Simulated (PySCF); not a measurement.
## Electronic structure of C4H8O3Si2 in real space

```yaml
atoms:
  - { symbol: O, position_ang: [-0.8620, 1.9974, -2.4233] }
  - { symbol: C, position_ang: [-0.9857, 1.4210, -1.4286] }
  - { symbol: C, position_ang: [-1.1350, 0.7701, -0.3052] }
  - { symbol: C, position_ang: [-2.3485, 0.8481, 0.4879] }
  - { symbol: O, position_ang: [-2.5166, 0.2331, 1.5129] }
  - { symbol: C, position_ang: [-0.0258, -0.1109, 0.2398] }
  - { symbol: Si, position_ang: [-0.4463, -1.9733, 0.0044] }
  - { symbol: O, position_ang: [1.1774, 0.1539, -0.4320] }
  - { symbol: Si, position_ang: [2.6428, 0.4815, 0.1799] }
  - { symbol: H, position_ang: [-3.1203, 1.5254, 0.0859] }
  - { symbol: H, position_ang: [0.0656, 0.1299, 1.3054] }
  - { symbol: H, position_ang: [-0.4957, -2.1906, -1.4415] }
  - { symbol: H, position_ang: [-1.7173, -2.2756, 0.6469] }
  - { symbol: H, position_ang: [0.6627, -2.7118, 0.6076] }
  - { symbol: H, position_ang: [3.3321, 0.7931, -1.0601] }
  - { symbol: H, position_ang: [2.5719, 1.5998, 1.1247] }
  - { symbol: H, position_ang: [3.1938, -0.6791, 0.8853] }
```

Geometry: GFN2-xTB.

The calculation used PBE0/pcSseg-1, SCF density, gas phase, non-relativistic (PySCF 2.14.0).

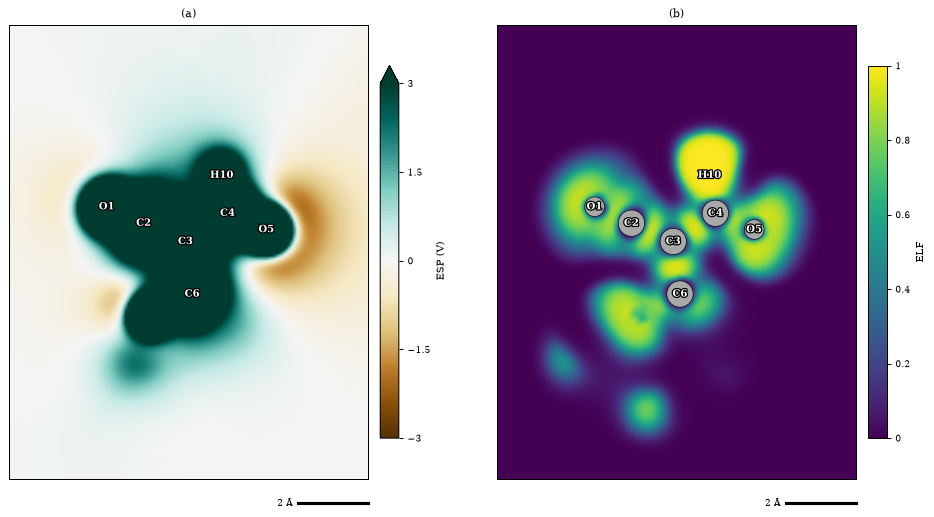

Figure 1. (a) electrostatic potential; (b) ELF on the plane of atoms C3, C4 and O5. Grey discs cover the atomic cores in the ELF map.

### What does the map show?

The plane passes through O, C and H nuclei. C–O (1.16 Å): the ELF peaks at about 0.85 between the atoms: a short, multiple covalent bond. C–C (1.31 Å): the ELF peaks at about 0.90 between the atoms; a short, multiple covalent bond. C–H (1.10 Å): the ELF climbs to about 1 towards the hydrogen, as it does in any bond to H: a covalent bond by its length. C–O (1.21 Å): the ELF peaks at about 0.85 between the atoms; a short, multiple covalent bond. C–C (1.45 Å): the ELF peaks at about 0.95 between the atoms; localised, covalent bonding. The ELF also peaks beside O8, O5 and O1, away from the bonds: lone-pair regions. In this plane, outside the dense part of the molecule, the potential is most negative (−2.0 V) near O5.

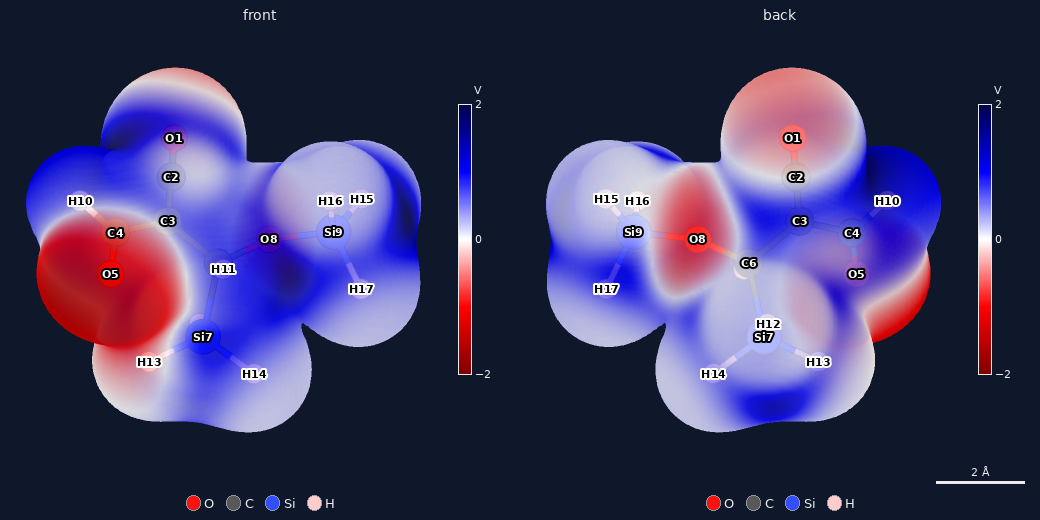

Figure 2. The electrostatic potential painted on the density surface at 0.002 e/bohr³, seen from the front and from behind; the colour scale runs from red (negative) to blue (positive).

### Where is the surface potential most negative and most positive?

The most negative region (about −1.6 V) lies over O5, the most positive (about +1.9 V) over C2 and Si9. O5 is a likely acceptor of a hydrogen bond.

### What dipole moment does the calculation give?

Its dipole moment is 1.26 D.

The PBE0/pcSseg-1 NMR shielding run behind this (17 atoms in its input) took 48 s (wall time) on one thread of Arm Neoverse V2, with a peak memory of 0.94 GiB. The host was shared with other jobs.
